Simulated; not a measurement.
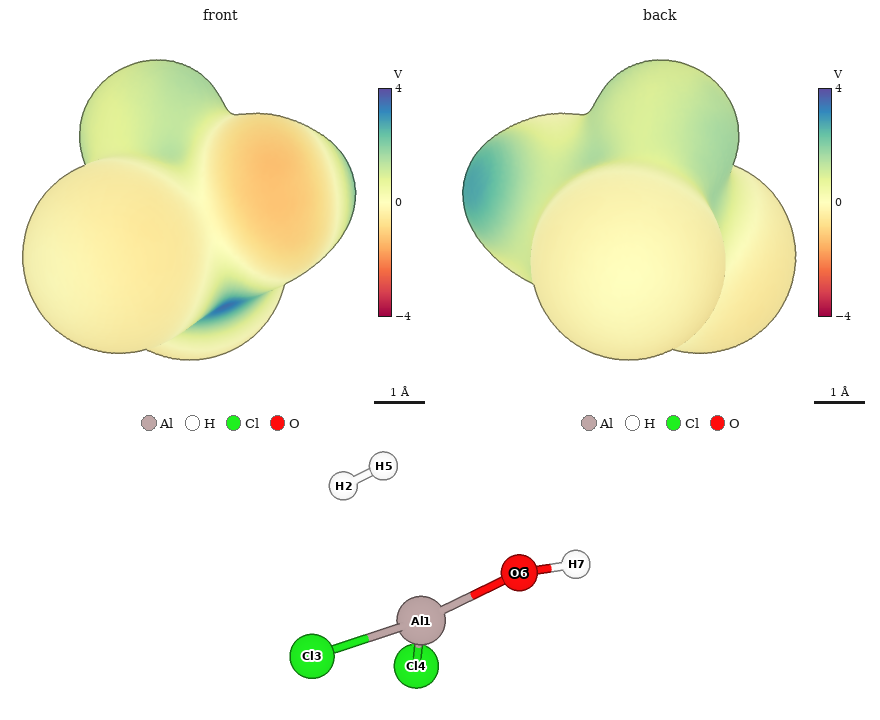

Figure 1: AlCl₂HO···H₂. The molecular electrostatic potential painted on the density surface at 0.002 e/bohr³, seen from the front and from behind; red is negative and blue positive. The bare structure is drawn below in the same view.

The product side of a reaction path; geometry: PBE0-D4/def2-TZVP.

The calculation used RKS PBE0-D4/def2-TZVPP.

```xyz
7

Al   -0.2899   -0.2853   -0.5006
H     0.1278   -0.3626    1.7647
Cl    0.1656   -2.3020   -0.7021
Cl   -2.2494    0.2795   -0.0560
H     0.7137    0.0422    1.5131
O     0.8616    0.8473   -0.9711
H     0.6707    1.7809   -1.0481
```

Question: Describe the electrostatic potential map.

Answer: The most negative region (about −1.2 V) lies over O6, the most positive (about +3.1 V) over Al1. O6 is a likely acceptor of a hydrogen bond.

Time and hardware: the PBE0-D4/def2-TZVPP run behind this (7 atoms in its input) needed 1.7 s on 4 threads of Arm Neoverse V2. The host was shared, so the time is rough. The program was a development build.
